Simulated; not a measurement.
# BiCl3 (model cell, started as ReO3 type): following an unstable mode, part 2 of 3

Aim: this structure of BiCl3 (model cell, started as ReO3 type) is to be tested for unstable modes, and one is followed downhill.

DFT PBE, scalar-relativistic, plane waves, PAW.

So far, highest frequency on the path or at a solved wavevector (cm⁻¹): step 2 (response at finite wavevector) 296. Also lowest frequency on the path (cm⁻¹): step 2 -96.9.

The structure was built from a prototype and need not be the compound's stable phase.

### 6. Relaxation from the frozen mode

Starting from the lowest point found, all atoms and the cell are let go, so that strain and other modes of the same symmetry can join in.

The input, input.yaml:

```yaml
crystal:
  lattice:
    - [5.4453001121, 0.0, 0.0]
    - [0.0, 5.4453001121, 0.0]
    - [0.0, 0.0, 5.4453001121]
  atoms:
    - { symbol: Bi, position: [-0.0058855354, 0.0058855354, 0.0058855354] }
    - { symbol: Cl, position: [0.5247245931, -0.0049855389, -0.0049855389] }
    - { symbol: Cl, position: [0.0049855389, 0.4752754069, -0.0049855389] }
    - { symbol: Cl, position: [0.0049855389, -0.0049855389, 0.4752754069] }
kpoints:
  mp_grid: { grid: [4, 4, 4] }
hamiltonian:
  xc: pbe
scf:
  occupations: { method: fixed }
output:
  forces: true
  stress: true
  eigenvalues: true
relax:
  adjacent_minimum: "off"
  f_tol: 0.002
  max_steps: 120
  cell: { stress_tol: 0.03 }
```

Run with:

```bash
$ dft run input.yaml --threads 4 --pin off --max-ram 7168MiB --backend cpu --events-out ev --progress --plain --runs-dir out
```

Numbers of over 12 decimals in the logs are rounded to 6 here.

The program printed:

```text
[...]
Crystal: 4 atoms, lattice volume = 161.460 Å³
Basis set: ecut = 420 eV, 3119 PW (Γ), exchange–correlation on 80×80×80 points (8 copies of the dense FFT grid, shifted against one another)
Bands: 22, of which v1, the nominal top of the filled ones, is band 18 counted from 1 (17 counted from 0)
Symmetry: 6 space group operations
[...]
k-points: 13 of 64 (time reversal used)
[...]
SCF iter   1: F=—  HF=-15638.676266 eV  |F-HF|=—  |Δ(HF+E_count)|=         —  Δρ=1.19e-3  dr2=5.39e-3  ethr=1.77e-3  ⟨swp⟩=5.1  Hψ=1251  notcnv=0  defer=21
[...]
SCF iter   6: F=-15638.679382 eV  HF=-15638.679382 eV  |F-HF|=7.90e-9  |Δ(HF+E_count)|=   1.16e-7  Δρ=3.90e-6  dr2=2.94e-8  ethr=2.78e-10  ⟨swp⟩=10.5  Hψ=1843  notcnv=0
SCF 1 converged in 6 iterations: F = -15638.679382 eV  dr2 = 2.94e-8
[...]
relax step   1: F+E_penalty+E_count = -15638.67938234 eV  Δ(F+E_penalty+E_count) = +0.000e0 eV  max|allowed force component| = 9.967e-2 eV/Å  Δτ_max = 0.0000 Å  P = +1.148 GPa  Ω = 161.460 Å³  (6 SCF iters, dr2 threshold 1.00e-7 eV, accepted)
Crystal: 4 atoms, lattice volume = 169.136 Å³
Basis set: ecut = 420 eV, 3287 PW (Γ), exchange–correlation on 80×80×80 points (8 copies of the dense FFT grid, shifted against one another)
[...]
iter 1 solved again at ethr=3.97e-5 eV; its pass at ethr=3.10e-3 eV (dr2=1.43e-2 eV) is discarded
[...]
SCF iter   6: F=-15638.706217 eV  HF=-15638.706218 eV  |F-HF|=3.61e-7  |Δ(HF+E_count)|=   1.30e-6  Δρ=6.23e-6  dr2=1.42e-7  ethr=1.11e-9  ⟨swp⟩=9.9  Hψ=1747  notcnv=0
SCF 2 converged in 6 iterations: F = -15638.706217 eV  dr2 = 1.42e-7
relax step   2: F+E_penalty+E_count = -15638.70621726 eV  Δ(F+E_penalty+E_count) = -2.683e-2 eV  max|allowed force component| = 1.457e-1 eV/Å  Δτ_max = 0.0416 Å  P = -0.256 GPa  Ω = 169.136 Å³  energy of the carried Pulay correction = -5.256e-4 eV  (6 SCF iters, dr2 threshold 4.00e-7 eV, accepted)
Crystal: 4 atoms, lattice volume = 168.679 Å³
Basis set: ecut = 420 eV, 3281 PW (Γ), exchange–correlation on 80×80×80 points (8 copies of the dense FFT grid, shifted against one another)
[...]
SCF iter   6: F=-15638.713798 eV  HF=-15638.713798 eV  |F-HF|=5.34e-8  |Δ(HF+E_count)|=   3.68e-7  Δρ=5.60e-6  dr2=9.37e-8  ethr=1.11e-9  ⟨swp⟩=9.8  Hψ=1781  notcnv=0
SCF 3 converged in 6 iterations: F = -15638.713798 eV  dr2 = 9.37e-8
relax step   3: F+E_penalty+E_count = -15638.71379771 eV  Δ(F+E_penalty+E_count) = -7.580e-3 eV  max|allowed force component| = 9.846e-2 eV/Å  Δτ_max = 0.0550 Å  P = -0.133 GPa  Ω = 168.679 Å³  energy of the carried Pulay correction = -4.950e-4 eV  (6 SCF iters, dr2 threshold 4.00e-7 eV, accepted)
[...]
relax step   4: F+E_penalty+E_count = -15638.72088495 eV  Δ(F+E_penalty+E_count) = -7.087e-3 eV  max|allowed force component| = 4.290e-2 eV/Å  Δτ_max = 0.0536 Å  P = +0.072 GPa  Ω = 168.931 Å³  energy of the carried Pulay correction = -5.119e-4 eV  (6 SCF iters, dr2 threshold 4.00e-7 eV, accepted)
[...]
relax step   5: F+E_penalty+E_count = -15638.72639585 eV  Δ(F+E_penalty+E_count) = -5.511e-3 eV  max|allowed force component| = 5.003e-2 eV/Å  Δτ_max = 0.0247 Å  P = +0.252 GPa  Ω = 170.573 Å³  energy of the carried Pulay correction = -6.213e-4 eV  (5 SCF iters, dr2 threshold 2.60e-7 eV, accepted)
[...]
relax step   6: F+E_penalty+E_count = -15638.73078571 eV  Δ(F+E_penalty+E_count) = -4.390e-3 eV  max|allowed force component| = 4.881e-2 eV/Å  Δτ_max = 0.0258 Å  P = +0.211 GPa  Ω = 173.625 Å³  energy of the carried Pulay correction = -8.219e-4 eV  (5 SCF iters, dr2 threshold 4.00e-7 eV, accepted)
[...]
relax step   7: F+E_penalty+E_count = -15638.73187162 eV  Δ(F+E_penalty+E_count) = -1.086e-3 eV  max|allowed force component| = 2.262e-2 eV/Å  Δτ_max = 0.0097 Å  P = -0.108 GPa  Ω = 176.320 Å³  energy of the carried Pulay correction = -9.960e-4 eV  (5 SCF iters, dr2 threshold 1.73e-7 eV, accepted)
[...]
relax step   8: F+E_penalty+E_count = -15638.73217116 eV  Δ(F+E_penalty+E_count) = -2.995e-4 eV  max|allowed force component| = 2.584e-3 eV/Å  Δτ_max = 0.0006 Å  P = -0.006 GPa  Ω = 175.585 Å³  energy of the carried Pulay correction = -9.488e-4 eV  (5 SCF iters, dr2 threshold 3.52e-8 eV, accepted)
[...]
relax step   9: F+E_penalty+E_count = -15638.73218672 eV  Δ(F+E_penalty+E_count) = -1.556e-5 eV  max|allowed force component| = 6.916e-4 eV/Å  Δτ_max = 0.0006 Å  P = -0.007 GPa  Ω = 175.491 Å³  energy of the carried Pulay correction = -9.427e-4 eV  (5 SCF iters, dr2 threshold 4.17e-10 eV, accepted)
[...]
SCF iter   7: F=-15638.733473 eV  HF=-15638.733473 eV  |F-HF|=1.09e-11  |Δ(HF+E_count)|=  2.09e-10  Δρ=5.08e-8  dr2=7.93e-12  ethr=1.00e-12  ⟨swp⟩=12.2  Hψ=2287  notcnv=0
SCF 10 converged in 7 iterations: F = -15638.733473 eV  dr2 = 7.93e-12
relax step  10: F+E_penalty+E_count = -15638.73347327 eV  Δ(F+E_penalty+E_count) = -1.287e-3 eV  max|allowed force component| = 3.341e-4 eV/Å  Δτ_max = 0.0000 Å  P = -0.002 GPa  Ω = 175.491 Å³  stress off target by 1.26e-2 GPa  SCF on the basis re-selected at this cell (its energy is not comparable with the rows above)  (7 SCF iters)
basis re-selected at this cell: Δ(F+E_penalty+E_count) = -1.287e-3 eV, ΔP = +0.005 GPa vs the last step (what re-selecting the basis moved, of the pressure what is left beyond the Pulay correction that the steps carried, after the strain that the cell walked since its last selection, with what the two solves' SCF thresholds leave and, on support functions, any second-order correction that the steps lacked; it is no m [...]
SCF converged after 7 iterations
Free energy (F): -15638.733473 eV
[...]
Internal energy: -15638.733473 eV  (E = F + TS)
E sigma→0 (E₀):  -15638.733473 eV
Fermi energy:    -0.330988 eV
[...]
--- Forces (eV/Å), atoms counted from 1 ---
  atom   1  Bi     0.00033399    -0.00033399    -0.00033399
  atom   2  Cl    -0.00008177     0.00012640     0.00012640
  atom   3  Cl    -0.00012640     0.00008177     0.00012640
  atom   4  Cl    -0.00012640     0.00012640     0.00008177
  max |Σ_I F_I| component: 5.84e-7 eV/Å
--- Stress (GPa, compression-positive) ---
       -0.001746      -0.007161      -0.007161
       -0.007161      -0.001746       0.007161
       -0.007161       0.007161      -0.001746
  P = ⅓ Tr σ = -0.0017 GPa (-0.017 kbar)
--- Band table (eV; the first three rows and the last of 13) ---
  k-point 0: bands = [... 14 lower, -1.5822, -1.4603, -1.4603, -1.3682, 4.8528, 5.3883, 5.3883, 5.4587]
  k-point 1: bands = [... 14 lower, -1.5859, -1.5406, -1.4828, -1.4078, 3.9855, 4.9775, 5.2416, 5.9191]
  k-point 2: bands = [... 14 lower, -1.6041, -1.5264, -1.4938, -1.4223, 2.6929, 4.8792, 5.1251, 6.8725]
  k-point 12: bands = [... 14 lower, -1.1179, -1.1179, -1.0892, -0.3310, 1.7340, 1.9773, 1.9773, 6.8608]
--- Relaxed structure (9 steps of the walk, 9 accepted, 1 SCFs on fresh bases) ---
  F+E_penalty+E_count = -15638.73347327 eV   max|allowed force component| = 3.341e-4 eV/Å   (the final SCF, on the basis selected at the relaxed cell)
  cell:  # Å, volume = 175.4907 Å³
    - [5.602893, -0.155259, -0.155259]
    - [-0.155259, 5.602893, 0.155259]
    - [-0.155259, 0.155259, 5.602893]
  atoms:
    - { symbol: Bi, position: [-0.025297, 0.025297, 0.025297] }
    - { symbol: Cl, position: [0.522428, -0.015840, -0.015840] }
    - { symbol: Cl, position: [0.015840, 0.477572, -0.015840] }
    - { symbol: Cl, position: [0.015840, -0.015840, 0.477572] }
```

It took 11 s on 4 threads of Arm Neoverse V2, shared host; peak memory 0.43 GiB; 42 s of CPU time.

The steps of the relaxation:

```
step  energy less that of the first step (eV)  largest force component (eV/Å)  pressure (GPa)  volume (Å³)
   1                                   0.0000                          0.0997            1.15       161.46
   2                                  -0.0268                          0.1457           -0.26       169.14
   3                                  -0.0344                          0.0985           -0.13       168.68
   4                                  -0.0415                          0.0429            0.07       168.93
   5                                  -0.0470                          0.0500            0.25       170.57
   6                                  -0.0514                          0.0488            0.21       173.63
   7                                  -0.0525                          0.0226           -0.11       176.32
   8                                  -0.0528                          0.0026           -0.01       175.58
   9                                  -0.0528                          0.0007           -0.01       175.49
 10*                                  -0.0541                          0.0003            0.00       175.49
```

Relaxation steps marked * repeat the geometry before them on a plane-wave basis chosen anew for their cell, so energy and pressure can jump there.

The run keeps the 6 symmetry operations that it works with, so distortions that break them were not tested.

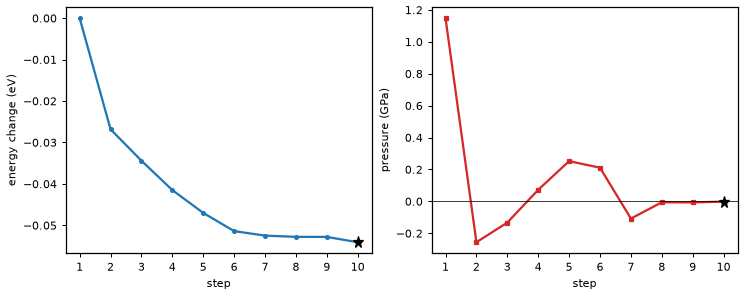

Energy and pressure along the relaxation. Stars mark steps on a basis chosen anew.

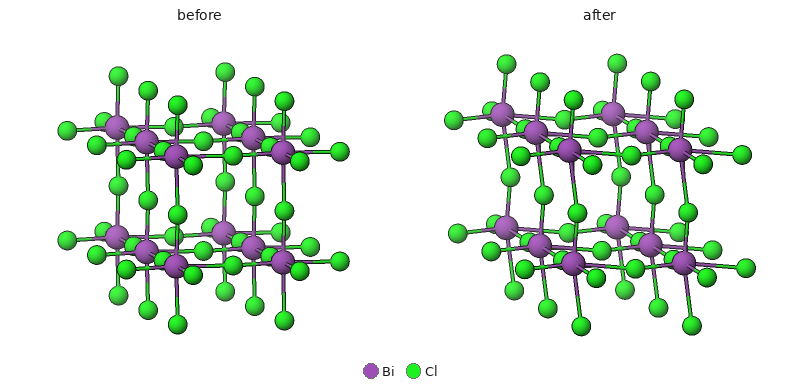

The structure before and after the relaxation, drawn at the same scale.

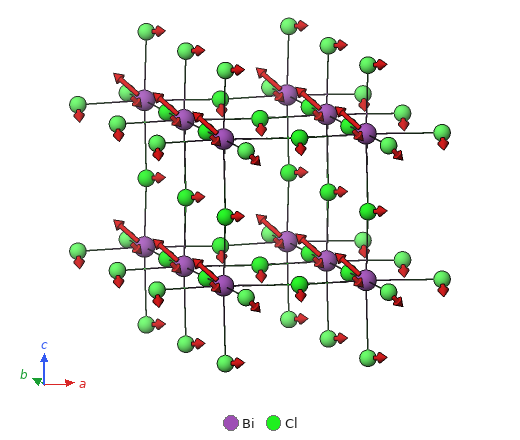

Displacements in the relaxation, exaggerated, measured against the changing cell; the longest in the cell stands for 0.20 Å. 1×2×1 cells are drawn. Some periodic images of atoms are drawn too.

```
conventional cell, symmetrised  before   after  change
                         a (Å)   7.701   7.704  +0.0 %
                         b (Å)   7.701   7.704  +0.0 %
                         c (Å)   9.432  10.242  +8.6 %
              volume (Å³/atom)   40.37   43.87  +8.7 %
```

The atoms that moved most (Å, as changes of fractional coordinates times the final cell):

```
atom      dx      dy      dz  length
 Bi1  -0.115   0.115   0.115   0.199
 Cl3   0.062   0.009  -0.062   0.088
 Cl4   0.062  -0.062   0.009   0.088
 Cl2  -0.009  -0.062  -0.062   0.088
```

This step gave:

- pressure: -0.001746 GPa
- gap on the k-mesh: 2.065 eV
- volume per atom: 43.87 Å³

The distorted start has space group R3m; the relaxation ends in R3m.

### 7. The new phase in its own primitive cell

The relaxed structure is symmetrised, reduced to its primitive cell and relaxed tightly, as its phonons need.

The input, input.yaml:

```yaml
crystal:
  lattice:
    - [3.8520591643, 2.2239873954, 3.4141097598]
    - [-3.8520591643, 2.2239873954, 3.4141097598]
    - [0.0, -4.4479747908, 3.4141097598]
  atoms:
    - { symbol: Bi, position: [0.9747026664, 0.9747026664, 0.9747026664] }
    - { symbol: Cl, position: [0.0158399515, 0.0158399515, 0.5224275661] }
    - { symbol: Cl, position: [0.5224275661, 0.0158399515, 0.0158399515] }
    - { symbol: Cl, position: [0.0158399515, 0.5224275661, 0.0158399515] }
kpoints:
  mp_grid: { grid: [6, 6, 6] }
hamiltonian:
  xc: pbe
scf:
  occupations: { method: fixed }
output:
  forces: true
  stress: true
  eigenvalues: true
relax:
  adjacent_minimum: "off"
  f_tol: 0.001
  max_steps: 60
  cell: { stress_tol: 0.01 }
```

The program printed:

```text
[...]
Crystal: 4 atoms, lattice volume = 175.491 Å³
Basis set: ecut = 420 eV, 3455 PW (Γ), exchange–correlation on 80×80×80 points (8 copies of the dense FFT grid, shifted against one another)
Bands: 22, of which v1, the nominal top of the filled ones, is band 18 counted from 1 (17 counted from 0)
Symmetry: 6 space group operations
[...]
k-points: 32 of 216 (time reversal used)
[...]
cell:  # Å, volume = 171.9499 Å³
    - [3.846043, 2.220514, 3.355700]
    - [-3.846043, 2.220514, 3.355700]
    - [-8.17160228577133e-18, -4.441027, 3.355700]
  atoms:
    - { symbol: Bi, position: [0.978032, 0.978032, 0.978032] }
    - { symbol: Cl, position: [0.015071, 0.015071, 0.520636] }
    - { symbol: Cl, position: [0.520636, 0.015071, 0.015071] }
    - { symbol: Cl, position: [0.015071, 0.520636, 0.015071] }
[key lines of the parts left out:]
SCF converged after 5 iterations
Free energy (F): -15638.749867 eV
Fermi energy:    -0.123000 eV
P = ⅓ Tr σ = -0.0018 GPa (-0.018 kbar)
```

The job ended after 31 s (4 threads; peak memory 0.49 GiB).

Relaxation path:

```
step  energy less that of the first step (eV)  largest force component (eV/Å)  pressure (GPa)  volume (Å³)
   1                                   0.0000                          0.0497           -0.05       175.49
   2                                  -0.0008                          0.0373           -0.01       174.54
   3                                   0.0036                          0.1918           -0.44       171.90
   4                                  -0.0016                          0.0046           -0.04       173.12
   5                                  -0.0018                          0.0087            0.00       172.17
   6                                  -0.0020                          0.0094           -0.01       172.20
   7                                  -0.0021                          0.0028            0.00       172.01
   8                                  -0.0021                          0.0008            0.00       171.97
   9                                  -0.0021                          0.0031            0.01       171.92
  10                                  -0.0021                          0.0006            0.00       171.95
 11*                                  -0.0019                          0.0005            0.00       171.95
```

Relaxation steps marked * repeat the geometry before them on a plane-wave basis chosen anew for their cell, so energy and pressure can jump there. Relaxation steps 3, 9 were tried and not accepted.

The run keeps the 6 symmetry operations that it works with, so distortions that break them were not tested.

```
conventional cell, symmetrised  before   after  change
                         a (Å)   7.704   7.692  -0.2 %
                         b (Å)   7.704   7.692  -0.2 %
                         c (Å)  10.242  10.067  -1.7 %
              volume (Å³/atom)   43.87   42.99  -2.0 %
```

The atoms that moved most (Å, as changes of fractional coordinates times the final cell):

```
atom      dx      dy      dz  length
 Bi1   0.000   0.000   0.034   0.034
 Cl2   0.000   0.005  -0.011   0.012
 Cl3  -0.004  -0.002  -0.011   0.012
 Cl4   0.004  -0.002  -0.011   0.012
```

The relaxed structure:

```cif
data_structure
_symmetry_space_group_name_H-M 'P 1'
_symmetry_Int_Tables_number 1
_cell_length_a 5.5663
_cell_length_b 5.5663
_cell_length_c 5.5663
_cell_angle_alpha 87.411
_cell_angle_beta 87.411
_cell_angle_gamma 87.411
_cell_volume 171.95
loop_
_atom_site_label
_atom_site_type_symbol
_atom_site_fract_x
_atom_site_fract_y
_atom_site_fract_z
_atom_site_occupancy
Bi1 Bi 0.97803 0.97803 0.97803 1
Cl2 Cl 0.01507 0.01507 0.52064 1
Cl3 Cl 0.52064 0.01507 0.01507 1
Cl4 Cl 0.01507 0.52064 0.01507 1
```

Numbers from this step:

* pressure: -0.001819 GPa
* gap on the k-mesh: 1.919 eV
* volume per atom: 42.99 Å³
* direct gap on mesh: 1.919 eV

The largest force component left is 0.55 meV/Å and the pressure is -0.002 GPa, within the tolerances set. The cell now holds 42.99 Å³/atom.

(Continued in part 3 of 3.)

[Logs are printed without paths, hosts, clocks, repeated set-up lines and the standing remarks that a program may print on its own settings, such as how far it seeks lower states.]

[Hosts, paths, dates, database ids (printed as entryN), source tags and the programs' standing remarks are cut or masked in the printed files.]
